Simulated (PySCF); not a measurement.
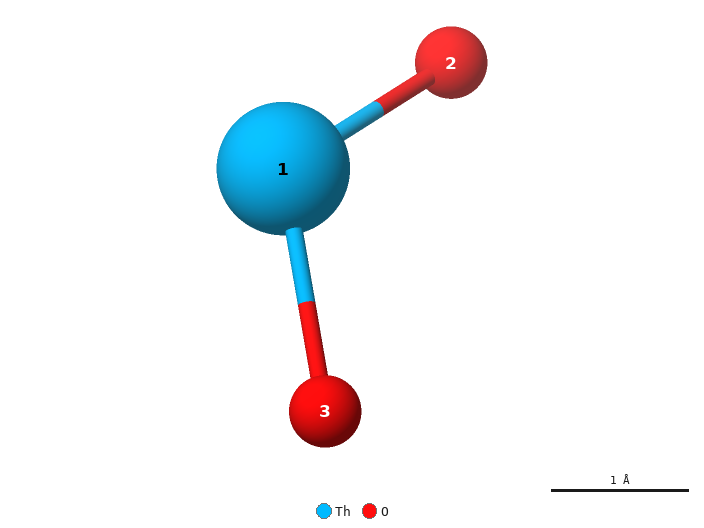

Atoms carry their numbers in the input. Charge 0, singlet. The geometry was computed by an optimisation with B3LYP/RSC97/def2-TZVP with core potentials.

Which atoms are bonded, and how long are the bonds?

| bond | length (Å) |
| --- | --- |
| Th1–O2 | 1.902 |
| Th1–O3 | 1.902 |

The search tried a few shapes and spins; others may lie lower.

Cost: the calculation behind this (3 atoms in its input) needed 47 s (wall time) on 4 threads of Arm Neoverse V2. The host was shared, so the time is rough.
